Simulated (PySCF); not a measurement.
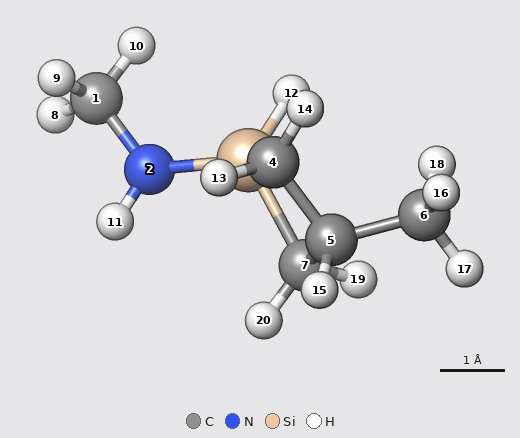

Figure 1. The structure as given in the input (ball-and-stick view, seen at a tilt; atoms are numbered from 1 in the order of the input). Bond lengths as drawn: C–C 1.52 to 1.55 Å, C–H 1.09 to 1.10 Å, C–N 1.44 Å, C–Si 1.90 to 1.92 Å, H–N 1.01 Å, H–Si 1.46 Å and N–Si 1.72 Å.

Excited-state calculation of C$_{5}$H$_{13}$NSi

System: C$_{5}$H$_{13}$NSi.
Method: TDDFT PBE0/def2-SVPD, vertical, gas phase, core orbitals frozen in the response (PySCF 2.14.0).

The geometry comes from this level: GFN2-xTB.

### Input file
```
{"job": {"kind": "uv", "xc": "PBE0", "basis": "def2-SVPD", "nstates": 6, "ntriplets": 2}, "charge": 0, "multiplicity": 1}
C      3.379098    -0.011071     0.092765
N      2.126236     0.638950    -0.198490
Si     0.629253    -0.185365    -0.345021
C     -0.635363    -0.448854     1.070806
C     -1.715491     0.298991     0.256377
C     -2.722907    -0.664213    -0.347935
C     -0.824951     0.939494    -0.828318
H      4.204712     0.547731    -0.352156
H      3.563843    -0.105528     1.168304
H      3.361764    -1.008511    -0.338192
H      2.117724     1.595610     0.121359
H      0.897879    -1.369609    -1.163863
H     -0.393659     0.076632     1.994546
H     -0.929548    -1.459847     1.344802
H     -2.249869     1.043810     0.853184
H     -3.296780    -1.163628     0.431074
H     -3.418574    -0.136586    -0.998390
H     -2.205864    -1.419313    -0.936339
H     -1.233064     0.842322    -1.830047
H     -0.659586     1.999664    -0.648408
```

The first line tells a small driver script what to run in PySCF; the rest is the geometry in Å.

Run on 1 CPU thread, shared host.

Launched with:
```bash
OMP_NUM_THREADS=1 python <driver script> task.json out
```

### The program's output
```
coarse grid: 16176 points
cycle   1  E = -541.7773234466  dE =  6.077e-01  |g| = 5.301e-01  |ddm| = 6.396e+00
cycle   2  E = -541.7423786661  dE =  3.494e-02  |g| = 6.513e-01  |ddm| = 1.781e+00
cycle   3  E = -541.8515399624  dE = -1.092e-01  |g| = 5.144e-02  |ddm| = 9.501e-01
cycle   4  E = -541.8520453468  dE = -5.054e-04  |g| = 2.418e-02  |ddm| = 1.269e-01
cycle   5  E = -541.8521771431  dE = -1.318e-04  |g| = 4.998e-03  |ddm| = 3.633e-02
cycle   6  E = -541.8521821795  dE = -5.036e-06  |g| = 1.850e-03  |ddm| = 1.320e-02
final grid: 148800 points
cycle   7  E = -541.9224607585  dE = -4.028e-05  |g| = 9.592e-03  |ddm| = 1.281e-01
cycle   8  E = -541.9224460979  dE =  1.466e-05  |g| = 1.214e-02  |ddm| = 3.147e-02
cycle   9  E = -541.9224853856  dE = -3.929e-05  |g| = 7.787e-04  |ddm| = 1.809e-02
cycle  10  E = -541.9224855287  dE = -1.431e-07  |g| = 2.311e-04  |ddm| = 1.572e-03
cycle  11  E = -541.9224855408  dE = -1.210e-08  |g| = 7.601e-05  |ddm| = 4.060e-04
cycle  12  E = -541.9224855419  dE = -1.114e-09  |g| = 2.571e-05  |ddm| = 1.328e-04
cycle  13  E = -541.9224855420  dE = -1.480e-10  |g| = 2.781e-06  |ddm| = 5.170e-05
```

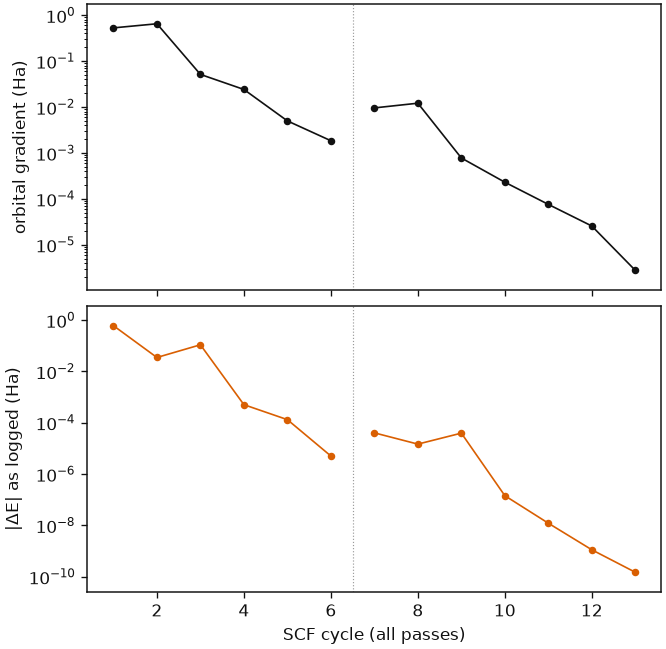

Figure 2. Convergence of the self-consistent field: orbital gradient and size of the energy change against the SCF cycle. The dotted line marks the change from a coarse to the final integration grid. The first 6 cycles use a coarse grid, the final grid takes over at cycle 7, and the field converges after 13 cycles in all.

```
converged SCF energy = -541.9224855420

Static polarisability (au): isotropic 92.547, principal 80.596 83.945 113.099

Singlet excitations
state   eV       nm        f      main configurations
  1   5.8126    213.3   0.01844   H->L 0.96
  2   6.2969    196.9   0.01631   H->L+1 0.89
  3   6.5992    187.9   0.02741   H->L+2 0.85
  4   6.7900    182.6   0.01962   H->L+3 0.84
  5   7.0401    176.1   0.05979   H->L+4 0.91
  6   7.1718    172.9   0.01763   H-1->L 0.80, H-1->L+1 0.13

Triplet excitations (Tamm-Dancoff, eV): 5.5292 6.0806
```

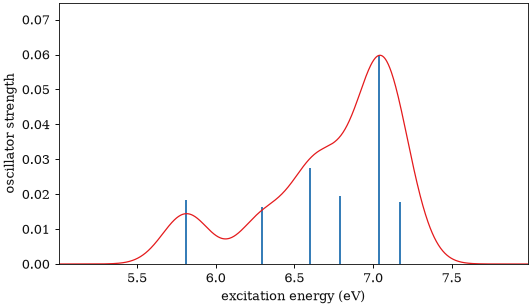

Figure 3. Computed excitations as sticks (degenerate states added up, dark ones marked on the axis), with a Gaussian envelope of 0.35 eV full width at half maximum, scaled to the tallest. Of the 6 states the lowest lies at 5.81 eV (f = 0.018); the strongest line is at 7.04 eV, or 176 nm (f = 0.060).

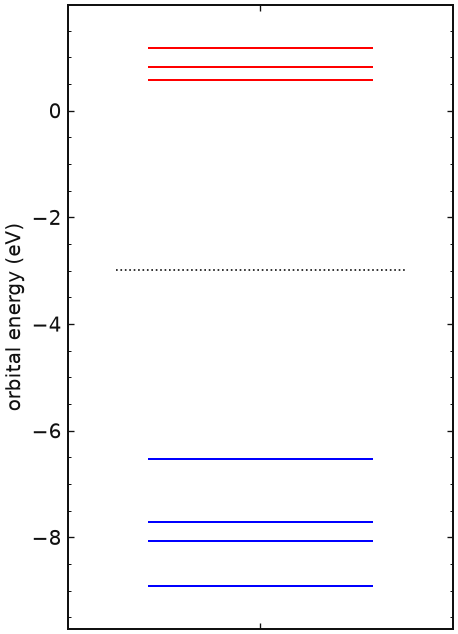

Figure 4. Orbital energies near the frontier; the dotted line parts filled from empty levels, and levels within 0.02 eV of each other stand side by side. Highest filled −6.53 eV, lowest empty 0.57 eV, 7.10 eV apart.

### Summary

| quantity | value |
| --- | --- |
| outcome | converged |
| total energy | −541.922486 hartree |
| HOMO | −6.53 eV |
| LUMO | 0.57 eV |
| dipole moment | 1.18 D |
| mean polarisability | 92.55 a.u. |
| lowest singlet excitation | 5.81 eV |
| wall time | 43 s |
| peak memory | 1 GiB |

Hardware used: one thread of Intel Xeon Platinum 8488C. The machine was shared with other jobs.
